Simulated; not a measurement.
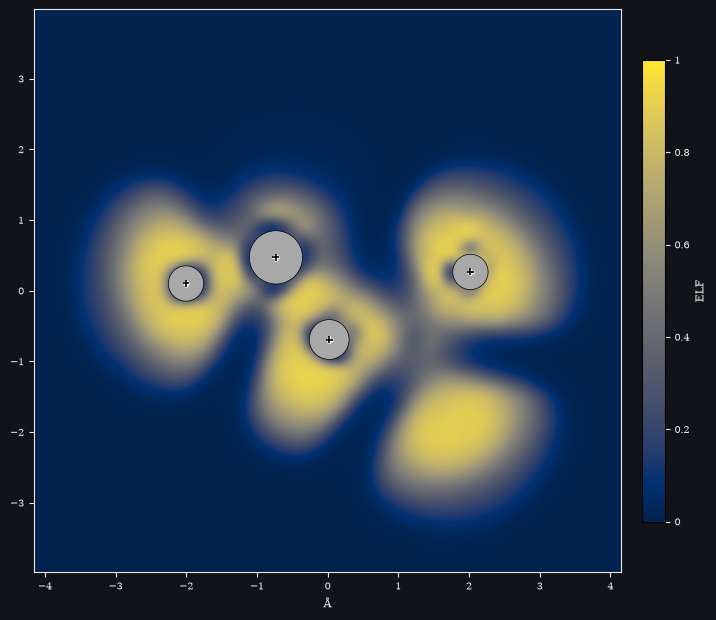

The ELF on a plane through atoms (crosses mark nuclei in the plane; grey discs cover the cores).

Theory: isolated molecule in a Gaussian basis; Kohn-Sham density functional theory, functional PBE0.

Candidates:
A. CH5O3Sc (SMILES C[O][Sc]([OH])[OH])
B. CH6O4Si (SMILES CO[Si](O)(O)O)
C. C2HF5O (SMILES FC(F)OC(F)(F)F)

> Which system is this?

Candidate C: C2HF5O on the plane of atoms F4, C1 and O8, which holds C, F and O. C–F (1.33 Å): the ELF peaks at about 0.85 between the atoms; a polar covalent bond.

Time and hardware: 3 timed runs behind this (inputs of 9 to 12 atoms) needed 5.7 to 11 s of wall time each, on 2 threads of various AMD EPYC and Arm Neoverse processors. The hosts were shared with other jobs. The program was a development build.
